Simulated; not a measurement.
# Ionisation energy of three layers of Ga₂Se₂

Three layers of Ga₂Se₂ between vacuum on both sides (r²SCAN-D4, 12 × 12 k-points in the plane). The curve is the electrostatic potential energy of an electron, averaged over planes parallel to the surface; zero is the valence edge.

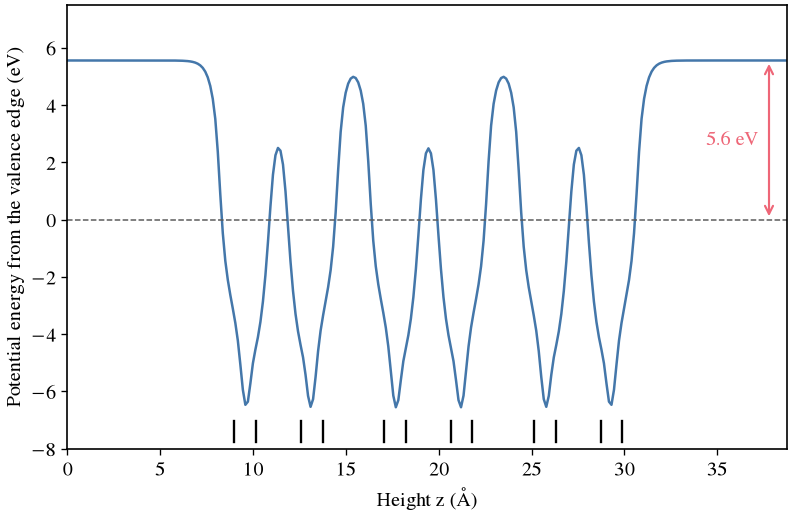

Away from the layers the potential is flat, and its height above the valence edge is the ionisation energy: 5.6 eV on both faces. The ticks at the foot mark the 12 atomic layers, 20.9 Å from the first to the last. Near the atoms the curve depends on how their cores are smoothed; only its flat parts count here. The sheet is a model: the run doesn't tell whether it can be made.

Values given without a source come from calculations.

Run time: 1.9 min on 4 threads of Intel Xeon Platinum 8375C at 2.90GHz (Ice Lake), shared host (SCF, bands and DOS, r2SCAN-D4, GaSe, 12 atoms, k-mesh 12×12×1, cutoff 500 eV).
